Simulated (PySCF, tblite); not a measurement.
**C5H8BFO: geometry, infrared bands and NMR shifts**

Aim: predict the infrared bands and NMR shifts of C5H8BFO (`FC[C@H]1C=CBCO1`).

Computed with tblite 0.8.0 and PySCF 2.14.0, with density-fitted response routines of our own, on a single molecule in the gas phase. Atoms count from 0, in the outputs and in this text.

## Step 1: Starting geometry

16 atoms, charge 0, multiplicity 1; geometry from: force field or distance geometry start.

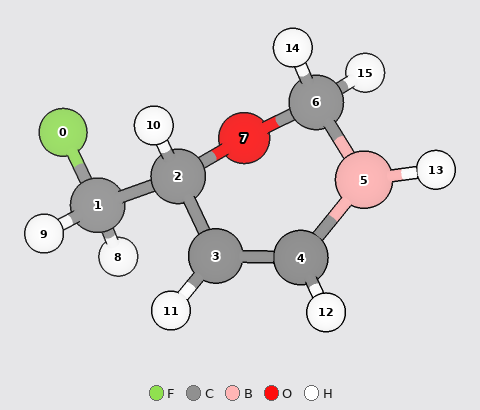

The starting geometry (fluorine green, carbon grey, boron pink, oxygen red, hydrogen white), atoms numbered.

## Step 2: Optimising the geometry with GFN2-xTB

What the job is given:

```
{"job": {"kind": "relax", "xc": "GFN2-xTB", "basis": "xTB"}, "charge": 0, "multiplicity": 1}
F     -3.079800     0.205300     0.219500
C     -2.112600    -0.715300    -0.090800
C     -0.726000    -0.168500     0.298900
C      0.345300    -1.186400    -0.016100
C      1.610100    -0.817600    -0.233100
B      1.935700     0.709100    -0.307000
C      0.695600     1.667400    -0.017500
O     -0.505000     1.045300    -0.423900
H     -2.141200    -0.948100    -1.167400
H     -2.318700    -1.653000     0.492100
H     -0.744700     0.034700     1.390000
H      0.109100    -2.257500     0.036100
H      2.386200    -1.552400    -0.386700
H      3.057700     1.104300    -0.291600
H      0.653800     1.940000     1.067400
H      0.826700     2.601700    -0.581100
```

Started as:

```sh
OMP_NUM_THREADS=1 python probes_run.py task.json out
```

One launch serves the whole session: the jobs run in the order shown.

The log of the run:

```text
step      E/eV     max force
  0    -673.78658    1.175
  1    -673.87185    0.850
  2    -673.92198    0.450
  3    -673.94048    0.332
  4    -673.95177    0.198
  5    -673.95736    0.199
  6    -673.96293    0.142
  7    -673.96669    0.133
  8    -673.96880    0.105
  9    -673.97019    0.086
 10    -673.97167    0.103
 11    -673.97349    0.122
 12    -673.97564    0.129
 13    -673.97822    0.127
 14    -673.98162    0.162
 15    -673.98556    0.173
 16    -673.98890    0.144
 17    -673.99106    0.098
 18    -673.99243    0.107
 19    -673.99381    0.109
 20    -673.99539    0.110
 21    -673.99684    0.083
 22    -673.99811    0.078
 23    -673.99937    0.078
 24    -674.00067    0.092
 25    -674.00186    0.087
 26    -674.00285    0.088
 27    -674.00366    0.072
 28    -674.00429    0.060
 29    -674.00479    0.052
 30    -674.00528    0.072
 31    -674.00591    0.099
 32    -674.00678    0.103
 33    -674.00780    0.090
 34    -674.00870    0.065
 35    -674.00935    0.069
 36    -674.00993    0.061
 37    -674.01064    0.075
 38    -674.01153    0.081
 39    -674.01246    0.082
 40    -674.01295    0.135
 41    -674.01382    0.083
 42    -674.01435    0.052
 43    -674.01497    0.047
 44    -674.01537    0.046
 45    -674.01573    0.042
 46    -674.01597    0.036
 47    -674.01620    0.035
 48    -674.01647    0.041
 49    -674.01678    0.044
 50    -674.01701    0.035
 51    -674.01714    0.026
 52    -674.01725    0.032
 53    -674.01737    0.039
 54    -674.01753    0.037
 55    -674.01773    0.038
 56    -674.01787    0.026
 57    -674.01799    0.027
 58    -674.01810    0.024
 59    -674.01817    0.019
 60    -674.01822    0.016
 61    -674.01827    0.019
 62    -674.01831    0.014
 63    -674.01833    0.011
 64    -674.01835    0.008
```

Hardware: 1 thread of Intel Xeon at 2.50GHz, shared host.

Step by step: (not every step is listed)

```tsv
step	energy from step 0 (eV)	largest force (eV/Å)
0	0.0000	1.1752
1	-0.0853	0.8499
2	-0.1354	0.4503
3	-0.1539	0.3320
4	-0.1652	0.1980
5	-0.1708	0.1988
6	-0.1764	0.1424
7	-0.1801	0.1334
8	-0.1822	0.1046
13	-0.1916	0.1274
18	-0.2059	0.1069
23	-0.2128	0.0783
28	-0.2177	0.0599
33	-0.2212	0.0900
38	-0.2250	0.0806
43	-0.2284	0.0474
48	-0.2299	0.0407
53	-0.2308	0.0394
58	-0.2315	0.0242
59	-0.2316	0.0186
60	-0.2316	0.0156
61	-0.2317	0.0187
62	-0.2317	0.0139
63	-0.2318	0.0106
64	-0.2318	0.0082
```

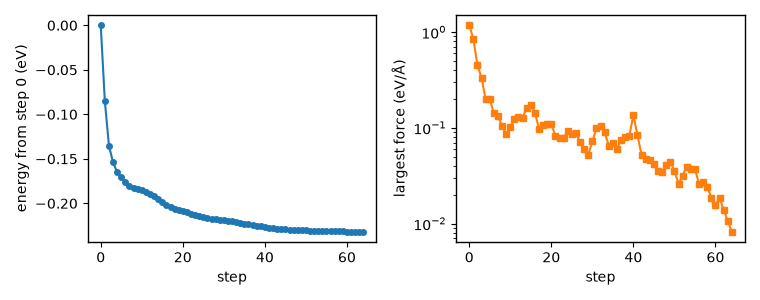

Energy and largest force along the relaxation.

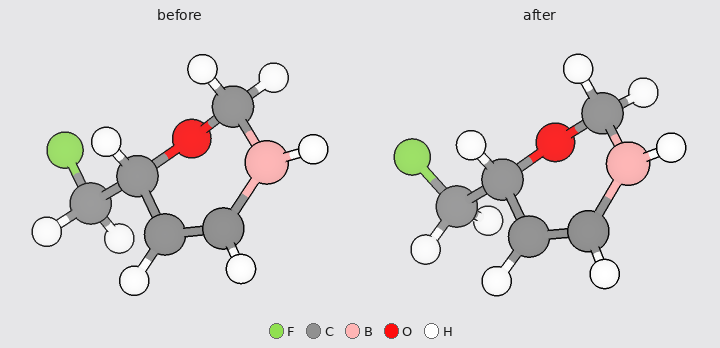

The geometry before (left) and after (right).

Distances of close pairs at the start and the end, largest changes first:

```tsv
bond	before (Å)	after (Å)	change (Å)
C1–H9	1.123	1.095	-0.029
C4–B5	1.563	1.540	-0.023
C2–O7	1.430	1.407	-0.023
B5–H13	1.190	1.167	-0.022
B5–C6	1.594	1.576	-0.018
C3–H11	1.098	1.083	-0.015
C6–O7	1.412	1.427	+0.015
C6–H14	1.119	1.108	-0.012
```

The end geometry stands in the next job.

## Step 3: Harmonic vibrations with GFN2-xTB

What the job is given:

```
{"job": {"kind": "ir", "xc": "GFN2-xTB", "basis": "xTB"}, "charge": 0, "multiplicity": 1}
F     -3.087252    -0.071805     0.609217
C     -2.100158    -0.705942    -0.098607
C     -0.722250    -0.177002     0.304718
C      0.363279    -1.188523     0.041191
C      1.623706    -0.816775    -0.211181
B      1.976433     0.680724    -0.155123
C      0.732664     1.647554    -0.125256
O     -0.519317     1.021860    -0.403981
H     -2.279424    -0.502271    -1.157927
H     -2.200447    -1.773912     0.119044
H     -0.748476     0.029049     1.395743
H      0.062954    -2.227628     0.092083
H      2.357098    -1.591490    -0.395788
H      3.063469     1.095964    -0.060559
H      0.678473     2.118117     0.876042
H      0.791649     2.471023    -0.841028
```

The log of the run:

```text
mode    cm-1     km/mol
  1      61.2      5.99
  2      83.4      0.16
  3     185.5      8.76
  4     225.6      7.69
  5     285.2      2.97
  6     350.9      3.70
  7     440.1      5.59
  8     471.0      6.01
  9     508.6      2.12
 10     562.8      6.98
 11     713.2      2.16
 12     763.0     45.13
 13     821.7     24.39
 14     836.5    106.91
 15     883.3     12.85
 16     902.1      7.11
 17     951.5      1.44
 18     978.3      3.58
 19    1041.6     27.42
 20    1051.8     91.83
 21    1094.9     10.80
 22    1106.8     38.81
 23    1156.2     57.36
 24    1191.1      5.52
 25    1202.8     49.40
 26    1222.1     27.01
 27    1246.7      4.17
 28    1283.1      4.88
 29    1286.3     10.34
 30    1333.2      4.72
 31    1345.1     13.60
 32    1417.7      0.74
 33    1422.7     13.28
 34    1622.6     58.13
 35    2671.9    136.70
 36    2748.6     47.90
 37    2776.1     59.60
 38    2948.3     27.57
 39    2965.2     19.55
 40    2971.7     17.94
 41    3034.3     27.55
 42    3053.0     75.04
```

Hardware: 1 thread of Intel Xeon at 2.50GHz, shared host.

Which atoms move in the most intense modes:

```tsv
cm⁻¹	km/mol	atoms
836	106.9	B5 24 %, C3 13 %, H13 12 %
1052	91.8	C1 35 %, F0 23 %
1156	57.4	B5 31 %, H11 30 %
1203	49.4	H12 35 %, B5 24 %, H11 14 %
1623	58.1	C3 51 %, C4 45 %
2672	136.7	H13 92 %
2776	59.6	H14 93 %
3053	75.0	H12 70 %, H11 22 %
```

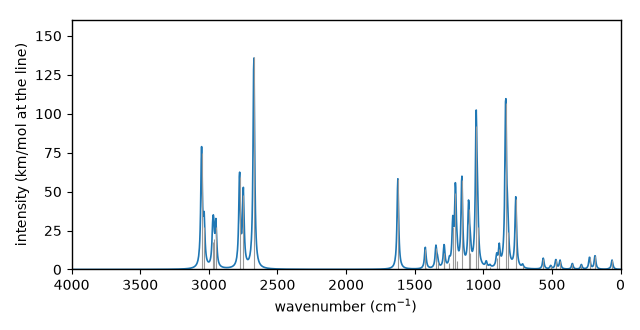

The infrared spectrum from these modes, unscaled. Lines are broadened to a width of 14 cm⁻¹ (Lorentzian).

## Step 4: Nuclear shieldings: PBE0/pcSseg-1

Settings changed since step 3:

```diff
@@ -1,2 +1,2 @@
-{"job": {"kind": "ir", "xc": "GFN2-xTB", "basis": "xTB"}, "charge": 0, "multiplicity": 1}
+{"job": {"kind": "nmr", "xc": "PBE0", "basis": "pcSseg-1"}, "charge": 0, "multiplicity": 1}
 F     -3.087252    -0.071805     0.609217
```

With the program's defaults for keys left out, this is: GIAO PBE0/pcSseg-1 NMR shielding, non-relativistic, gas phase.

The log of the run:

```text
coarse grid: 13648 points
cycle   1  E = -394.5661600370  dE =  1.081e+00  |g| = 7.091e-01  |ddm| = 3.512e+00
cycle   2  E = -394.4552678792  dE =  1.109e-01  |g| = 1.070e+00  |ddm| = 1.680e+00
cycle   3  E = -394.6595070299  dE = -2.042e-01  |g| = 1.041e-01  |ddm| = 1.132e+00
cycle   4  E = -394.6613913389  dE = -1.884e-03  |g| = 5.321e-02  |ddm| = 1.178e-01
cycle   5  E = -394.6620391149  dE = -6.478e-04  |g| = 1.420e-02  |ddm| = 5.065e-02
cycle   6  E = -394.6620843548  dE = -4.524e-05  |g| = 5.448e-03  |ddm| = 1.526e-02
cycle   7  E = -394.6620910944  dE = -6.740e-06  |g| = 9.100e-04  |ddm| = 4.767e-03
final grid: 133040 points
cycle   8  E = -394.7255930605  dE = -3.670e-05  |g| = 1.234e-02  |ddm| = 3.271e-02
cycle   9  E = -394.7255634079  dE =  2.965e-05  |g| = 1.806e-02  |ddm| = 2.167e-02
cycle  10  E = -394.7256223359  dE = -5.893e-05  |g| = 1.568e-03  |ddm| = 1.394e-02
cycle  11  E = -394.7256228835  dE = -5.475e-07  |g| = 2.386e-04  |ddm| = 1.761e-03
cycle  12  E = -394.7256228906  dE = -7.152e-09  |g| = 1.582e-04  |ddm| = 2.895e-04
cycle  13  E = -394.7256228966  dE = -5.989e-09  |g| = 3.360e-05  |ddm| = 1.493e-04
cycle  14  E = -394.7256228969  dE = -2.661e-10  |g| = 1.234e-05  |ddm| = 4.027e-05
converged SCF energy = -394.7256228969

GIAO shielding tensors (ppm)
atom      isotropic    diamagn.    paramagn.     s11        s22        s33       span
  0 F      413.450     469.730     -56.280    374.858    400.520    464.972     90.114
  1 C       94.395     243.058    -148.662     63.683     81.698    137.805     74.121
  2 C      105.288     244.692    -139.404     93.000    104.689    118.175     25.175
  3 C       18.611     259.231    -240.621   -106.684     15.435    147.080    253.764
  4 C       46.173     254.777    -208.604    -76.776     28.441    186.854    263.630
  5 B       32.959     190.209    -157.250    -35.530      2.152    132.255    167.785
  6 C      112.709     247.190    -134.481     88.799     99.695    149.633     60.835
  7 O      303.169     398.062     -94.893    255.307    260.442    393.759    138.452
  8 H       26.776      28.999      -2.223     23.260     27.703     29.364      6.105
  9 H       26.942      28.920      -1.978     22.428     27.840     30.559      8.131
 10 H       27.298      30.837      -3.539     25.166     25.957     30.771      5.605
 11 H       24.439      32.343      -7.903     21.322     23.456     28.540      7.218
 12 H       24.555      29.986      -5.431     21.847     24.397     27.421      5.574
 13 H       24.709      29.102      -4.394     19.941     26.697     27.488      7.546
 14 H       27.671      28.758      -1.087     22.648     26.168     34.197     11.549
 15 H       26.879      28.553      -1.674     22.589     25.152     32.896     10.307
```

It took 73 s on 1 thread of Intel Xeon at 2.50GHz, shared host; peak memory 0.86 GiB.

Shifts follow as δ = σ(reference) − σ, with reference shieldings (ppm) from runs at the same level and on the same kind of geometry: 1H TMS 31.72, 13C TMS 186.9, 19F CFCl3 170.9, 17O H2O 336.1, 11B BF3·OEt2 100.1. The references are single molecules in the gas phase, so shifts against H2O, NH3, PH3, H3PO4 or CFCl3 are not on the usual liquid scales and can be off by tens of ppm.

```tsv
atoms	environment	σ (ppm)	δ (ppm)	δ scaled to CDCl3
C3	alkene CH	18.6	168.3	162.4
C4	alkene CH	46.2	140.8	135.5
C1	sp3 CH2 bonded to F	94.4	92.5	88.4
C2	allylic sp3 CH bonded to O	105.3	81.6	77.8
C6	sp3 CH2 bonded to B and O	112.7	74.2	70.5
H11	hydrogen on an alkene CH	24.44	7.28	6.97
H12	hydrogen on an alkene CH	24.56	7.16	6.86
H13	hydrogen on a boron bonded to 2 C, in a 6-membered ring	24.71	7.01	–
H8	hydrogen on an sp3 CH2 bonded to F	26.78	4.94	4.76
H15	hydrogen on an sp3 CH2 bonded to B and O	26.88	4.84	4.67
H9	hydrogen on an sp3 CH2 bonded to F	26.94	4.77	4.61
H10	hydrogen on an allylic sp3 CH bonded to O	27.30	4.42	4.27
H14	hydrogen on an sp3 CH2 bonded to B and O	27.67	4.05	3.92
F0	fluorine on an sp3 carbon	413.4	-242.5	–
B5	boron bonded to 2 C, H, in a 6-membered ring	33.0	67.1	–
O7	ether oxygen	303.2	32.9	–
```

The scaled column applies a straight-line fit of computed shieldings to shifts measured in CDCl3, and one for carbons that bear F (root-mean-square error 0.16 ppm for H, 1.9 ppm for C).

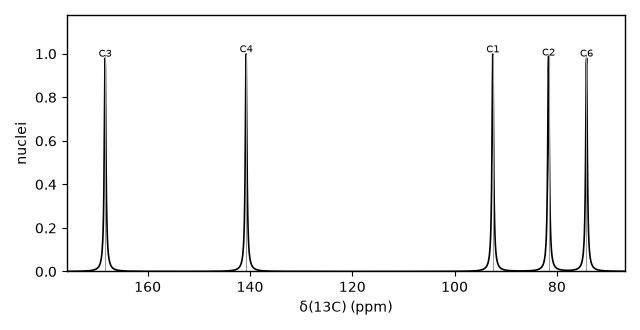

13C lines at the computed shifts, without couplings. Lines are broadened to a width of 0.38 ppm (Lorentzian).

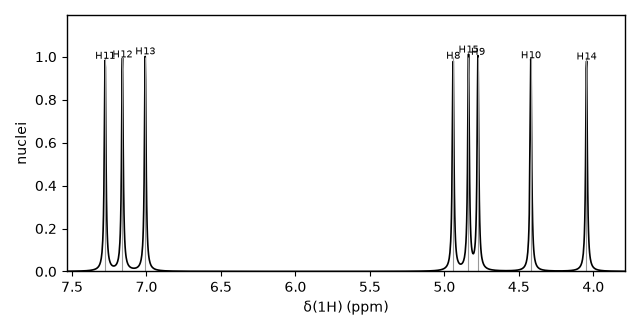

1H lines at the computed shifts, without couplings. Lines are broadened to a width of 0.01 ppm (Lorentzian).

The run also stored atomic charges by several schemes (e):

```tsv
atoms	Mulliken	IAO	Hirshfeld	ESP fit
F0	-0.34	-0.32	-0.12	-0.23
C1	0.23	0.05	0.02	-0.03
C2	0.02	0.06	0.03	0.24
C3	-0.12	-0.09	-0.01	-0.18
C4	-0.33	-0.28	-0.13	-0.34
B5	0.35	0.13	0.15	0.42
C6	-0.14	-0.20	-0.07	-0.14
O7	-0.51	-0.39	-0.14	-0.34
```

Mulliken charges:

F0 -0.34; C1 0.23; C2 0.02; C3 -0.12; C4 -0.33; B5 0.35; C6 -0.14; O7 -0.51; H8 0.12; H9 0.10; H10 0.13; H11 0.11; H12 0.11; H13 0.00; H14 0.12; H15 0.14

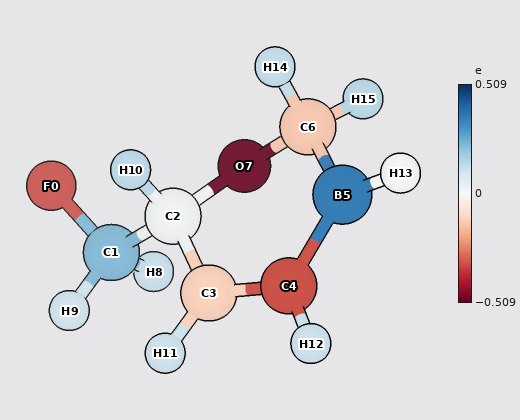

Mulliken charges, as colours on the atoms.

Mayer bond orders: F0–C1 0.89, C1–C2 1.00, C2–C3 0.97, C3–C4 1.86, C4–B5 1.02, B5–C6 1.00, C6–O7 0.88, O7–C2 0.94.

Ring of atoms C2, C3, C4, B5, C6, O7: NICS(0) 2.1, NICS(1) -1.6, NICS(1)zz 0.9 ppm (means of both faces).

## Step 5: Summary of results

| quantity | value |
| --- | --- |
| strongest single infrared mode (GFN2-xTB) | 2672 cm⁻¹, 137 km/mol |
| zero-point energy (GFN2-xTB) | 76.1 kcal/mol |
| 13C shifts against TMS (PBE0/pcSseg-1) | 168.3, 140.8, 92.5, 81.6, 74.2 ppm |
| 1H shifts against TMS (PBE0/pcSseg-1) | 7.28, 7.16, 7.01, 4.94, 4.84, 4.77, 4.42, 4.05 ppm |
| 19F shifts against CFCl3 (PBE0/pcSseg-1) | -242.5 ppm |
| 11B shifts against BF3·OEt2 (PBE0/pcSseg-1) | 67.1 ppm |
| 17O shifts against H2O (PBE0/pcSseg-1) | 32.9 ppm |

Over 64 steps the energy fell by 0.232 eV; of the close pairs, C1–H9 changed most, 1.123 to 1.095 Å. No mode is imaginary among the 42: a minimum at this level. The strongest single mode, at 2672 cm⁻¹, moves mainly H13. Unscaled tight-binding wavenumbers are off by several per cent, some by more. Its intensities can rank the bands wrongly.
